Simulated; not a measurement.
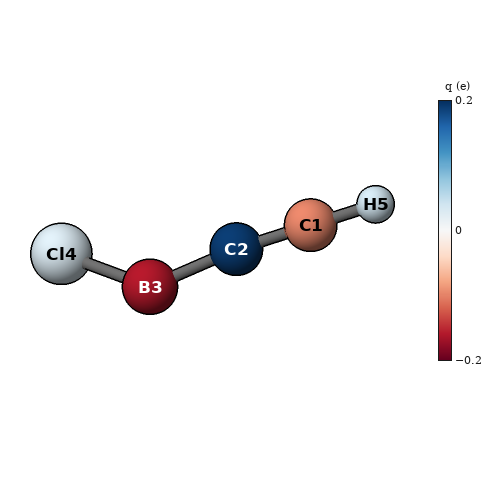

Atoms are coloured by their Mulliken charges. The species is neutral and a spin doublet. Computed geometry: PBE-D4/def2-SVP optimisation. No frequency run is at hand to confirm it as a minimum. Level of theory: UKS PBE-D4/def2-SVP.

List the Mulliken charges.

```
atom  value (e)
  C1      −0.10
  C2       0.19
  B3      −0.16
 Cl4       0.03
  H5       0.04
```

Mulliken values depend strongly on the basis set and can even reverse the polarity of a bond.

The run behind this (5 atoms in its input) needed 27 s on 2 threads of Arm Neoverse V1. The host was shared, so the time is rough. The program was a development build.
